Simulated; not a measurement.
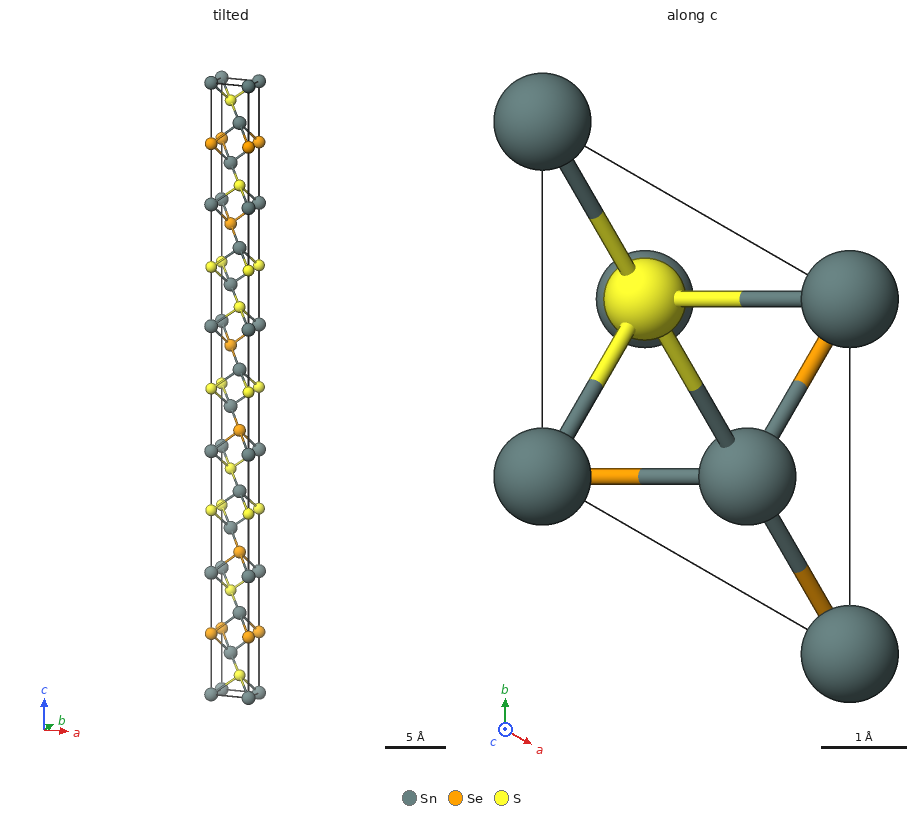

Drawn in the ball-and-stick manner and seen slightly off an axis and along the c axis. The conventional unit cell is outlined; an atom on or near a face, edge or corner is repeated at each equivalent position.

Sn5Se2S3, space group R-3m (No. 166), a = 4.197 Å, b = 4.197 Å, c = 51.364 Å, α = 90.00°, β = 90.00°, γ = 120.00°. It derives from a structure type filled with these elements by a generator (whether the compound takes this form wasn't checked). Earlier steps of the study may have refined or changed the cell and positions. A calculation with the program used it as input.

This one geometry was computed with an electronic-structure code (DFT, plane waves, PAW) at three levels of theory: r2SCAN, PBE and LDA.

**Which level gives the highest pressure at this volume, and what does that say about its equilibrium volume?**

Highest: PBE (0.0 GPa), which points to the largest equilibrium volume. Lowest, with the smallest volume: LDA (-4.3 GPa). Levels within 0.5 GPa of each other can't be told apart.

**How does the band gap change with the level of theory?**

r2SCAN: a gap of 0.01 eV, direct; PBE: a gap of 0.10 eV, direct; LDA: a gap of 0.14 eV, direct.

**Collect the results in a table.**

| level | cutoff (eV) | k-mesh of the run's cell | gap (eV) | pressure (GPa) |
| --- | --- | --- | --- | --- |
| r2SCAN | 500 | 12×12×12 | 0.01 | -1.1 |
| PBE | 420 | 12×12×12 | 0.10 | 0.0 |
| LDA | 420 | 12×12×12 | 0.14 | -4.3 |

Gaps are taken on the k-mesh, the band path or extra points of each run.

Wall times with 10 atoms in the input: LDA single point, 9.2 min; PBE single point, 10 min; r2SCAN single point, 16 min. They ran on 4 threads of Intel Xeon at 2.5 GHz (Skylake/Cascade Lake). Launch command: `dft run input.yaml --threads 4 --pin off --max-ram 8192MiB --backend cpu --events-out ev --progress --plain --runs-dir out`. Each time covers all that its run computed. The hosts were shared, so the times are rough. The program was a development build.
